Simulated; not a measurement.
# Run report: Ag, geometry relaxation

- system: Ag (P6₃/mmc, 2 atoms in the cell)
- method: DFT, PBEsol, plane waves, PAW

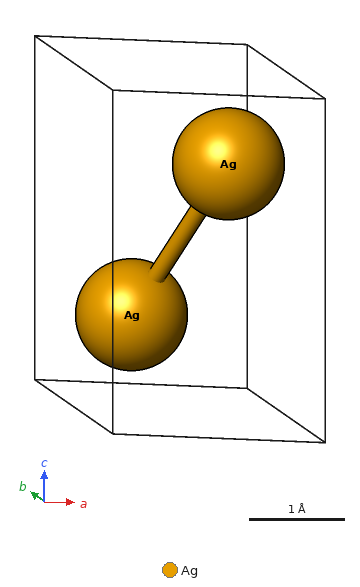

Figure 1. The starting structure (ball-and-stick view of the cell of the calculation, seen slightly off an axis). An atom can appear more than once, as a periodic image. Near neighbours in the periodic cell (some may lie outside the picture): Ag has 12 Ag at 2.26 to 2.29 Å.

**The input**
```yaml
crystal:
  lattice:
    - [2.2626669926, 0.0, 0.0]
    - [-1.1313334963, 1.9595270959, 0.0]
    - [0.0, 0.0, 3.7598740173]
  atoms:
    - { symbol: Ag, position: [0.3333333333, 0.6666666667, 0.25] }
    - { symbol: Ag, position: [0.6666666667, 0.3333333333, 0.75] }
kpoints:
  mp_grid: { grid: [15, 15, 8] }
scf:
  occupations: { method: fermi_dirac, width: 0.3 }
  n_extra_bands: 0
  max_iter: 80
hamiltonian:
  xc: pbesol
  pseudopotentials: { kind: paw }
output:
  forces: true
  stress: true
relax:
  f_tol: 0.005
  max_steps: 30
  cell: { stress_tol: 0.53, fix: [volume] }
```

Machine: 1 thread of Arm Neoverse V1, 112 GiB of memory available, shared host.

Launched with:
```bash
dft run input.yaml --threads 1 --pin off --max-ram 2048MiB --backend cpu --events-out ev --progress --plain --runs-dir out
```

**What the program printed**
```
Error: inconsistent input (scf.n_extra_bands, scf.occupations.method): n_bands = 19 leaves no empty band above the 19 bands per channel that the deck's 38 electrons occupy, and the occupations search for the Fermi level (a smearing at a finite width, or tetrahedra): a level found among occupied bands alone can fill a metal as an insulator; raise scf.n_extra_bands until at least 20 bands are solved (omitted, it auto-derives to 24) (see scf.n_extra_bands in the input reference)
```

**What the run reported**

- outcome: refused by the program
- space group (tolerance 0.01 Å): P6₃/mmc (194)

**What went wrong**

The input was spoiled on purpose: too few bands (`scf.n_extra_bands` and `scf.occupations`). Smearing needs empty bands above the Fermi level. The program refused the input: “inconsistent input (scf.n_extra_bands, scf.occupations.method): n_bands = 19 leaves no empty band above the 19 bands per channel that the deck's 38 electrons occupy, and the occupations search for the Fermi level (a smearing at a finite width, or tetrahedra): a level found among occupied bands alone can fill a metal as an insulator …”

Time and hardware: the run behind this (2 atoms in its input) lasted 0.13 s of wall time on one thread of Arm Neoverse V1. The machine was shared, so the time is rough. The program was a development build.
